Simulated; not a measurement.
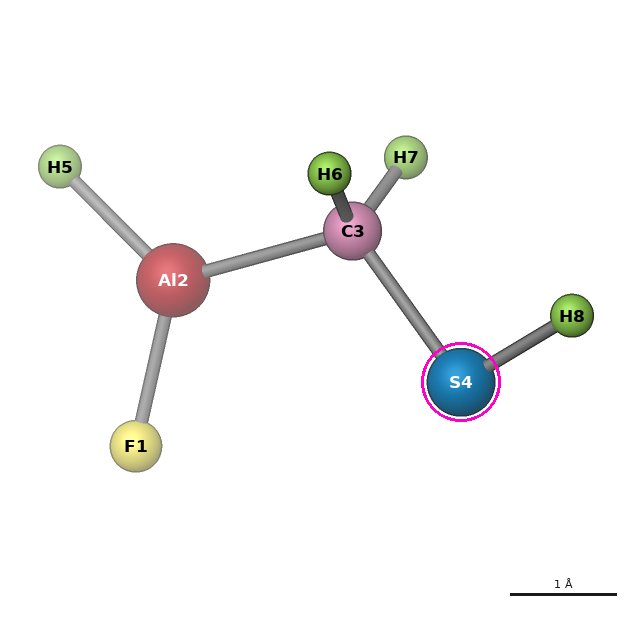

Orthographic view. Distant atoms are faded towards the background colour. The geometry was computed by an optimisation with PBE0-D4/def2-TZVP.

Which atoms are bonded to the circled atom?

Answer. The circled atom is S4; it is bonded to C3, H8.

Of C3 and H7, which is nearer the viewer?

Answer. C3; the bond to H7 points away from the viewer, so it looks shorter than its 1.10 Å.

Which two atoms are farthest apart in space?

Answer. H5 and H8, 5.49 Å.

What is the shortest path along bonds from the circled atom to F1?

Answer. S4–C3–Al2–F1, 3 bonds; through space the two are 3.48 Å apart.

Time and hardware: the PBE0-D4/def2-TZVP relaxation behind this (8 atoms in its input) took 22 s of wall time on 2 threads of Arm Neoverse V1. The host was shared, and the program was a development build.
